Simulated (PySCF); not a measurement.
**Two runs on C3H5ClOSi**

System: C3H5ClOSi.
Method of run A: TDDFT PBE0/def2-TZVP, vertical, gas phase, core orbitals frozen in the response (PySCF 2.14.0).

The geometry comes from this level: PBE0-D3(BJ)/def2-SVP. Text and figures count atoms from 1; the logs count them from 0 in places.

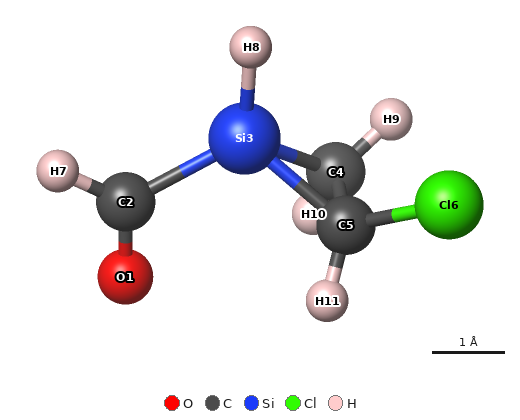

The structure as given in the input (ball-and-stick view, seen at a tilt; atoms are numbered from 1 in the order of the input). Bond lengths as drawn: C–C 1.52 Å, C–Cl 1.76 Å, C–H 1.10 to 1.12 Å, C–O 1.21 Å, C–Si 1.87 to 1.91 Å and H–Si 1.48 Å.

## The input, run A
```
{"job": {"kind": "uv", "xc": "PBE0", "basis": "def2-TZVP"}, "charge": 0, "multiplicity": 1}
O      1.847748     0.662465    -0.994225
C      1.652397    -0.296585    -0.287391
Si    -0.100573    -0.550466     0.428997
C     -1.440584     0.263056    -0.591755
C     -1.010143     1.083294     0.607858
Cl    -2.190591     1.357719     1.888382
H      2.488333    -1.008344    -0.049213
H     -0.408041    -1.689324     1.326458
H     -2.444167    -0.172993    -0.541068
H     -1.175309     0.666033    -1.576206
H     -0.433650     1.988760     0.386770
```

The first line tells a small driver script what to run in PySCF; the rest is the geometry in Å.

Launched with:
```bash
OMP_NUM_THREADS=1 python <driver script> task.json out
```

Hardware: 1 CPU thread, shared host.

## Output (run A)
```
coarse grid: 10696 points
cycle   1  E = -941.6614015923  dE =  7.792e-01  |g| = 7.772e-01  |ddm| = 2.664e+00
cycle   2  E = -941.1140026912  dE =  5.474e-01  |g| = 1.807e+00  |ddm| = 2.459e+00
cycle   3  E = -941.7844077420  dE = -6.704e-01  |g| = 1.258e-01  |ddm| = 2.035e+00
cycle   4  E = -941.7866726704  dE = -2.265e-03  |g| = 8.786e-02  |ddm| = 1.801e-01
cycle   5  E = -941.7883966261  dE = -1.724e-03  |g| = 2.074e-02  |ddm| = 7.323e-02
cycle   6  E = -941.7884995537  dE = -1.029e-04  |g| = 7.884e-03  |ddm| = 2.108e-02
cycle   7  E = -941.7885126696  dE = -1.312e-05  |g| = 2.479e-03  |ddm| = 7.114e-03
cycle   8  E = -941.7885140926  dE = -1.423e-06  |g| = 6.717e-04  |ddm| = 2.579e-03
final grid: 95368 points
cycle   9  E = -941.7827332767  dE = -2.387e-05  |g| = 1.119e-02  |ddm| = 3.437e-02
cycle  10  E = -941.7826637843  dE =  6.949e-05  |g| = 2.176e-02  |ddm| = 1.951e-02
cycle  11  E = -941.7827573477  dE = -9.356e-05  |g| = 2.072e-03  |ddm| = 1.406e-02
cycle  12  E = -941.7827581301  dE = -7.824e-07  |g| = 5.772e-04  |ddm| = 1.937e-03
cycle  13  E = -941.7827582132  dE = -8.312e-08  |g| = 1.850e-04  |ddm| = 5.388e-04
cycle  14  E = -941.7827582211  dE = -7.954e-09  |g| = 3.642e-05  |ddm| = 1.440e-04
cycle  15  E = -941.7827582214  dE = -3.092e-10  |g| = 1.219e-05  |ddm| = 3.953e-05
converged SCF energy = -941.7827582214

Static polarisability (au): isotropic 78.931, principal 59.751 71.630 105.410

Singlet excitations
state   eV       nm        f      main configurations
  1   3.1839    389.4   0.00171   H-1->L 0.80, H->L 0.15
  2   4.1946    295.6   0.14892   H->L 0.82, H-1->L 0.14
  3   5.0390    246.0   0.00542   H-2->L 0.95
  4   5.8131    213.3   0.00791   H->L+1 0.94
  5   6.0634    204.5   0.00435   H-3->L 0.94
  6   6.2215    199.3   0.01673   H->L+2 0.87
  7   6.4531    192.1   0.00918   H-1->L+1 0.62, H-1->L+2 0.16, H->L+3 0.08
  8   6.5939    188.0   0.09062   H->L+3 0.64, H-1->L+2 0.24
  9   6.6327    186.9   0.05861   H-1->L+2 0.45, H-1->L+1 0.29, H-1->L+3 0.13
 10   6.9097    179.4   0.02447   H-1->L+3 0.50, H-2->L+1 0.23, H->L+3 0.10

Triplet excitations (Tamm-Dancoff, eV): 2.5105 3.1626 4.7653 5.2356
```

For run B the input was changed thus:
```diff
-"basis": "def2-TZVP"
+"basis": "aug-cc-pVDZ"
```

How does run B compare with run A?

The total energy of run B is 42.2 kcal/mol higher, which measures the change of settings and not a stability. The strongest computed line goes from 4.19 to 4.23 eV (the strongest in each run, whichever transition that is). The SCF takes 14 iterations against 15. The basis functions go from 228 to 191.

## Output (run B)
```
coarse grid: 10696 points
cycle   1  E = -941.5780032521  dE =  8.196e-01  |g| = 7.319e-01  |ddm| = 7.163e+00
cycle   2  E = -941.0675435915  dE =  5.105e-01  |g| = 1.720e+00  |ddm| = 2.977e+00
cycle   3  E = -941.6944512584  dE = -6.269e-01  |g| = 1.116e-01  |ddm| = 2.066e+00
cycle   4  E = -941.6964892583  dE = -2.038e-03  |g| = 7.530e-02  |ddm| = 3.596e-01
cycle   5  E = -941.6978783746  dE = -1.389e-03  |g| = 1.757e-02  |ddm| = 1.595e-01
cycle   6  E = -941.6979595850  dE = -8.121e-05  |g| = 6.297e-03  |ddm| = 3.917e-02
cycle   7  E = -941.6979687211  dE = -9.136e-06  |g| = 2.026e-03  |ddm| = 1.235e-02
final grid: 95368 points
cycle   8  E = -941.7155116329  dE = -2.168e-06  |g| = 1.099e-02  |ddm| = 9.772e-02
cycle   9  E = -941.7154356400  dE =  7.599e-05  |g| = 2.237e-02  |ddm| = 4.231e-02
cycle  10  E = -941.7155365667  dE = -1.009e-04  |g| = 1.760e-03  |ddm| = 2.672e-02
cycle  11  E = -941.7155373099  dE = -7.432e-07  |g| = 2.662e-04  |ddm| = 3.346e-03
cycle  12  E = -941.7155373279  dE = -1.803e-08  |g| = 1.301e-04  |ddm| = 7.076e-04
cycle  13  E = -941.7155373323  dE = -4.351e-09  |g| = 3.774e-05  |ddm| = 2.779e-04
cycle  14  E = -941.7155373326  dE = -3.561e-10  |g| = 1.100e-05  |ddm| = 9.147e-05
converged SCF energy = -941.7155373326

Static polarisability (au): isotropic 84.532, principal 66.210 76.434 110.953

Singlet excitations
state   eV       nm        f      main configurations
  1   3.2029    387.1   0.00146   H-1->L 0.79, H->L 0.16
  2   4.2262    293.4   0.15501   H->L 0.81, H-1->L 0.16
  3   5.0926    243.5   0.00464   H-2->L 0.95
  4   5.7308    216.3   0.01118   H->L+1 0.50, H->L+2 0.16, H->L+3 0.16
  5   6.0254    205.8   0.01895   H->L+3 0.65, H->L+1 0.24
  6   6.1001    203.2   0.00672   H-3->L 0.74, H->L+4 0.14
  7   6.1751    200.8   0.00785   H->L+2 0.64, H->L+1 0.18, H-1->L+1 0.13
  8   6.2384    198.7   0.09784   H-1->L+1 0.51, H-3->L 0.17, H->L+2 0.15
  9   6.3001    196.8   0.00749   H->L+4 0.50, H-1->L+1 0.27
 10   6.3706    194.6   0.01733   H-1->L+3 0.55, H-1->L+2 0.34

Triplet excitations (Tamm-Dancoff, eV): 2.5459 3.2197 4.8221 5.2321
```

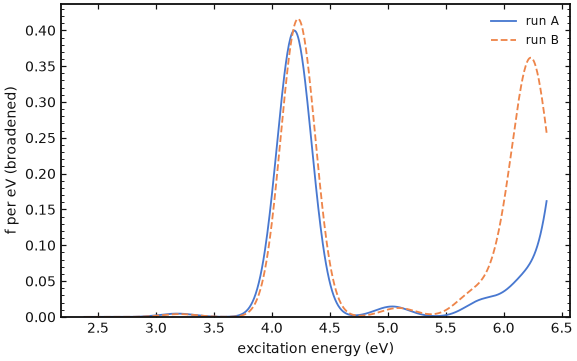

Absorption of the two runs from their computed states, each broadened by a Gaussian of 0.35 eV full width; the range ends where the shorter list of states ends.

## The two runs side by side

```csv
quantity,run A,run B
outcome,converged,converged
total energy (hartree),−941.782758,−941.715537
HOMO (eV),−7.02,−7.06
LUMO (eV),−2.15,−2.16
dipole moment (D),2.16,2.18
lowest excitation (eV),3.18,3.20
SCF iterations,15,14
strongest computed line (eV),4.19,4.23
basis functions,228,191
wall time (shared host),37 s,29 s
```

Hardware for the timed runs behind this: one thread of Arm Neoverse V1. The machines were shared with other jobs.
